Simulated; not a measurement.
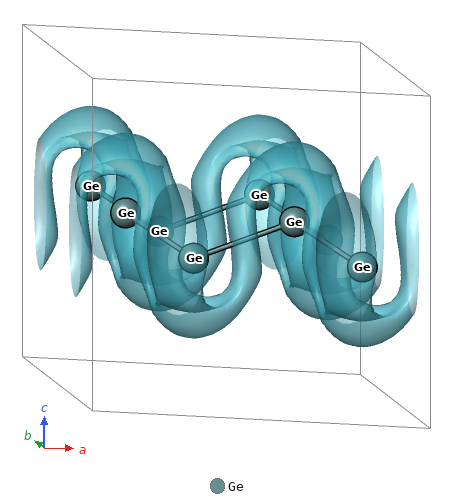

Figure. Ge (slab). Isosurface of the ELF at 0.6 (cyan), seen slightly off an axis. Only the valence region is drawn (cores and ρ < 0.01 e/Å³ removed). Sticks mark near contacts.

A point of a scan over the structure, not its minimum; PAW files of the earlier set (soft_1).

The calculation used an electronic-structure code, DFT LDA, scalar-relativistic, plane waves, PAW.

Describe the localisation domains.

The surface consists of sheets that run through the cell in two directions, counted in one cell of 2 atoms. Counts are for one cell; the picture repeats the cell along the surface. There are no localised bonds or lone pairs at this value. Profiles from the grid: Ge–Ge (2.29 Å): the ELF peaks at about 0.75 between the atoms.

Does the calculation give a band gap?

It is gapless in this calculation (a metal or semimetal).

The LDA single point behind this (2 atoms in its input) took 8.6 s on one thread of Arm Neoverse V2, with a peak memory of 0.46 GiB. The host was shared, so the time is rough. The program was a development build.
